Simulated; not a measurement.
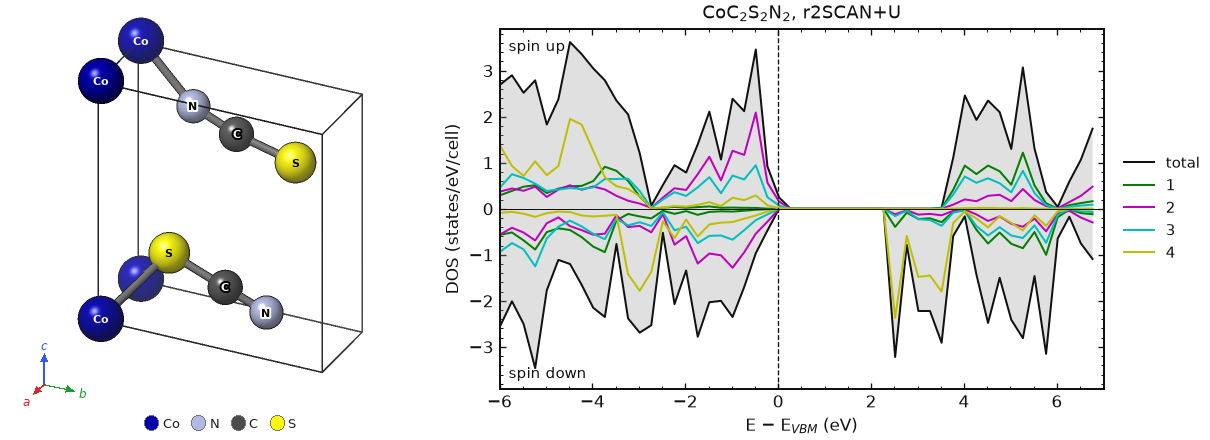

Density of states, beside the structure. Energies are counted from the top of the valence band. The partial curves are projected on Löwdin-orthogonalised atomic shells. Spin-down states are drawn negative.

The material is CoC2S2N2, space group P1, 7 atoms in the cell.

Level of theory: DFT with r2SCAN, PAW plane waves, Ueff = 3.69 eV on Co d, spin-polarised, 5×4×3 k mesh, 500 eV cutoff, Fermi-Dirac smearing of 0.1 eV.

### The numbered curves are projections. Which is which? The candidates: C 2p, Co 3d, N 2p, S 3p.

1 is C 2p; 2 is S 3p; 3 is N 2p; 4 is Co 3d.

### Is there a gap at the Fermi level, and how wide?

There is a gap; over the k points computed it is 2.39 eV.

Gaps of Fe, Co and Ni magnets come out somewhat low on these PAW datasets. The cell is at 7 GPa in this functional.

Time and hardware: the run behind this (7 atoms in its input) took 1.8 min (wall time) on one thread of Intel Xeon 6975P-C (Granite Rapids), with a peak memory of 0.78 GiB. The host was shared, so the time is rough. The program was a development build.
